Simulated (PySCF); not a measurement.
**What a change does: NMR shielding calculation on C5H9BCl2S**

System: C5H9BCl2S.
Method of run 1: GIAO PBE0/pcSseg-1 NMR shielding, non-relativistic, IEF-PCM acetonitrile (PySCF 2.14.0).

The geometry comes from this level: PBE0-D3(BJ)/def2-SVP. Text and figures count atoms from 1; the logs count them from 0 in places.

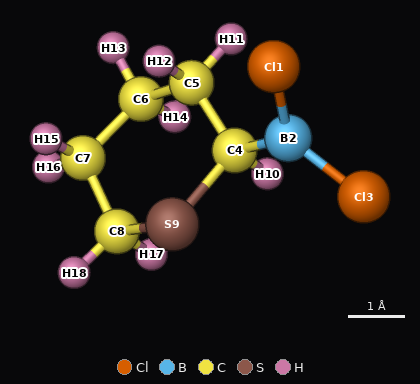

The input geometry (ball-and-stick view, seen at a tilt; atoms are numbered from 1 in the order of the input). Bond lengths as drawn: B–C 1.57 Å, B–Cl 1.75 Å, C–C 1.52 to 1.53 Å, C–H 1.10 to 1.11 Å and C–S 1.82 to 1.84 Å.

**Input file, run 1**
```
{"job": {"kind": "nmr", "xc": "PBE0", "basis": "pcSseg-1", "solvent": "acetonitrile", "pop": true}, "charge": 0, "multiplicity": 1}
Cl     5.498916     1.365882     0.904307
B      4.900698     0.216614    -0.270363
Cl     6.062162    -0.747863    -1.152712
C      3.360463     0.035814    -0.524077
C      2.478354     1.233346    -0.181479
C      0.999291     0.983216    -0.455988
C      0.425873    -0.191412     0.329952
C      1.147631    -1.498288     0.045410
S      2.910296    -1.439164     0.475676
H      3.224179    -0.251596    -1.582825
H      2.818683     2.106622    -0.764274
H      2.626231     1.489201     0.880572
H      0.427325     1.895243    -0.221802
H      0.856170     0.800545    -1.536949
H      0.485073     0.020105     1.411021
H     -0.643071    -0.314630     0.085340
H      1.051467    -1.781159    -1.017057
H      0.736634    -2.324914     0.644949
```

The first line tells a small driver script what to run in PySCF; the rest is the geometry in Å.

Launched with:
```bash
OMP_NUM_THREADS=1 python <driver script> task.json out
```

Hardware: 1 CPU thread, shared host.

**Output (run 1)**
```
coarse grid: 16968 points
cycle   1  E = -1538.6058089821  dE =  1.069e+00  |g| = 3.720e-01  |ddm| = 3.907e+00
cycle   2  E = -1538.6003564739  dE =  5.453e-03  |g| = 4.205e-01  |ddm| = 7.595e-01
cycle   3  E = -1538.6453510697  dE = -4.499e-02  |g| = 5.055e-02  |ddm| = 4.015e-01
cycle   4  E = -1538.6459284161  dE = -5.773e-04  |g| = 1.894e-02  |ddm| = 7.405e-02
cycle   5  E = -1538.6460061394  dE = -7.772e-05  |g| = 6.767e-03  |ddm| = 2.333e-02
cycle   6  E = -1538.6460173980  dE = -1.126e-05  |g| = 1.578e-03  |ddm| = 7.467e-03
cycle   7  E = -1538.6460179118  dE = -5.138e-07  |g| = 3.726e-04  |ddm| = 1.681e-03
final grid: 150840 points
cycle   8  E = -1538.6997582757  dE = -5.582e-05  |g| = 8.805e-03  |ddm| = 3.399e-02
cycle   9  E = -1538.6997472227  dE =  1.105e-05  |g| = 1.078e-02  |ddm| = 1.765e-02
cycle  10  E = -1538.6997765318  dE = -2.931e-05  |g| = 9.624e-04  |ddm| = 1.043e-02
cycle  11  E = -1538.6997767064  dE = -1.746e-07  |g| = 2.200e-04  |ddm| = 1.170e-03
cycle  12  E = -1538.6997767174  dE = -1.108e-08  |g| = 6.921e-05  |ddm| = 2.669e-04
cycle  13  E = -1538.6997767186  dE = -1.138e-09  |g| = 2.165e-05  |ddm| = 8.542e-05
cycle  14  E = -1538.6997767187  dE = -1.287e-10  |g| = 5.070e-06  |ddm| = 2.703e-05
converged SCF energy = -1538.6997767187

GIAO shielding tensors (ppm)
atom      isotropic    diamagn.    paramagn.     s11        s22        s33       span
  0 Cl     682.652    1144.586    -461.934    380.511    738.688    928.758    548.246
  1 B       37.798     191.340    -153.542     -5.133     37.390     81.138     86.271
  2 Cl     674.048    1143.634    -469.586    394.925    763.927    863.291    468.366
  3 C      141.939     250.843    -108.903    129.022    141.277    155.519     26.497
  4 C      153.599     247.616     -94.017    143.103    154.615    163.079     19.976
  5 C      157.907     246.024     -88.117    151.967    158.010    163.744     11.777
  6 C      155.678     246.667     -90.990    144.698    156.361    165.973     21.275
  7 C      149.096     246.737     -97.641    140.681    148.463    158.143     17.461
  8 S      496.924    1055.460    -558.537    351.245    497.279    642.246    291.001
  9 H       28.343      29.807      -1.464     24.760     27.551     32.718      7.957
 10 H       29.408      29.597      -0.189     23.820     29.102     35.301     11.481
 11 H       29.647      30.527      -0.881     24.893     30.047     34.000      9.107
 12 H       29.512      31.131      -1.619     24.261     27.440     36.836     12.575
 13 H       29.993      31.509      -1.516     26.239     27.968     35.771      9.533
 14 H       29.819      31.057      -1.238     26.695     27.413     35.349      8.654
 15 H       29.379      31.860      -2.481     24.316     26.843     36.977     12.661
 16 H       28.415      29.611      -1.197     22.964     27.349     34.932     11.968
 17 H       28.658      28.756      -0.098     23.040     26.306     36.629     13.589
```

For run 2 the input was changed thus:
```diff
-"solvent": "acetonitrile"
-"pop": true
+"solvent": "chloroform"
+"pop": false
```

How does run 2 compare with run 1?

The total energy of run 2 is 1.1 kcal/mol higher: the change of the electrostatic solvation energy at this fixed geometry, without cavity or dispersion terms. The dipole moment goes from 4.09 to 3.78 D. Of all shieldings, the largest change is that of S9, by −6.2 ppm. The number of SCF iterations is the same.

**Output (run 2)**
```
coarse grid: 16968 points
cycle   1  E = -1538.6035579624  dE =  1.071e+00  |g| = 3.738e-01  |ddm| = 3.908e+00
cycle   2  E = -1538.5970964504  dE =  6.462e-03  |g| = 4.276e-01  |ddm| = 7.637e-01
cycle   3  E = -1538.6434901959  dE = -4.639e-02  |g| = 5.362e-02  |ddm| = 4.134e-01
cycle   4  E = -1538.6441403113  dE = -6.501e-04  |g| = 2.053e-02  |ddm| = 8.100e-02
cycle   5  E = -1538.6442335608  dE = -9.325e-05  |g| = 7.361e-03  |ddm| = 2.602e-02
cycle   6  E = -1538.6442469993  dE = -1.344e-05  |g| = 1.659e-03  |ddm| = 8.506e-03
cycle   7  E = -1538.6442475551  dE = -5.558e-07  |g| = 4.340e-04  |ddm| = 1.843e-03
final grid: 150840 points
cycle   8  E = -1538.6979995228  dE = -5.592e-05  |g| = 8.753e-03  |ddm| = 3.400e-02
cycle   9  E = -1538.6979880395  dE =  1.148e-05  |g| = 1.080e-02  |ddm| = 1.762e-02
cycle  10  E = -1538.6980174639  dE = -2.942e-05  |g| = 1.013e-03  |ddm| = 1.071e-02
cycle  11  E = -1538.6980176625  dE = -1.986e-07  |g| = 2.258e-04  |ddm| = 1.262e-03
cycle  12  E = -1538.6980176741  dE = -1.156e-08  |g| = 7.395e-05  |ddm| = 2.772e-04
cycle  13  E = -1538.6980176754  dE = -1.328e-09  |g| = 2.276e-05  |ddm| = 9.299e-05
cycle  14  E = -1538.6980176755  dE = -1.241e-10  |g| = 5.518e-06  |ddm| = 2.904e-05
converged SCF energy = -1538.6980176755

GIAO shielding tensors (ppm)
atom      isotropic    diamagn.    paramagn.     s11        s22        s33       span
  0 Cl     679.685    1144.534    -464.848    376.232    734.095    928.729    552.496
  1 B       37.866     191.090    -153.223     -4.351     36.660     81.290     85.641
  2 Cl     670.148    1143.578    -473.430    389.253    758.525    862.667    473.414
  3 C      141.724     250.924    -109.199    129.024    140.871    155.278     26.254
  4 C      153.587     247.559     -93.972    143.327    154.542    162.892     19.564
  5 C      157.569     246.031     -88.462    151.506    157.741    163.460     11.954
  6 C      155.694     246.784     -91.090    144.731    156.491    165.859     21.128
  7 C      148.896     246.671     -97.775    140.561    148.444    157.684     17.123
  8 S      490.767    1055.280    -564.513    343.048    494.006    635.248    292.200
  9 H       28.456      29.954      -1.499     24.880     27.687     32.800      7.919
 10 H       29.480      29.682      -0.202     23.903     29.186     35.351     11.448
 11 H       29.594      30.467      -0.873     24.851     29.957     33.974      9.122
 12 H       29.521      31.170      -1.649     24.288     27.464     36.812     12.524
 13 H       30.065      31.584      -1.519     26.317     28.069     35.807      9.490
 14 H       29.792      31.057      -1.265     26.683     27.363     35.330      8.647
 15 H       29.436      31.941      -2.505     24.380     26.922     37.005     12.625
 16 H       28.489      29.677      -1.189     23.053     27.449     34.964     11.912
 17 H       28.704      28.793      -0.088     23.129     26.359     36.625     13.495
```

**The two runs side by side**

| quantity | run 1 | run 2 |
| --- | --- | --- |
| outcome | converged | converged |
| total energy (hartree) | −1538.699777 | −1538.698018 |
| HOMO (eV) | −6.64 | −6.61 |
| LUMO (eV) | −1.57 | −1.57 |
| dipole moment (D) | 4.09 | 3.78 |
| shielding of Cl1 (ppm) | 682.7 | 679.7 |
| shielding of Cl3 (ppm) | 674.0 | 670.1 |
| shielding of C4 (ppm) | 141.9 | 141.7 |
| shielding of C6 (ppm) | 157.9 | 157.6 |
| shielding of C8 (ppm) | 149.1 | 148.9 |
| shielding of S9 (ppm) | 496.9 | 490.8 |
| shielding of H10 (ppm) | 28.3 | 28.5 |
| SCF iterations | 14 | 14 |
| basis functions | 219 | 219 |
| wall time (shared host) | 44 s | 41 s |

Hardware for the timed runs behind this: one thread of Arm Neoverse V1. The machines were shared with other jobs.
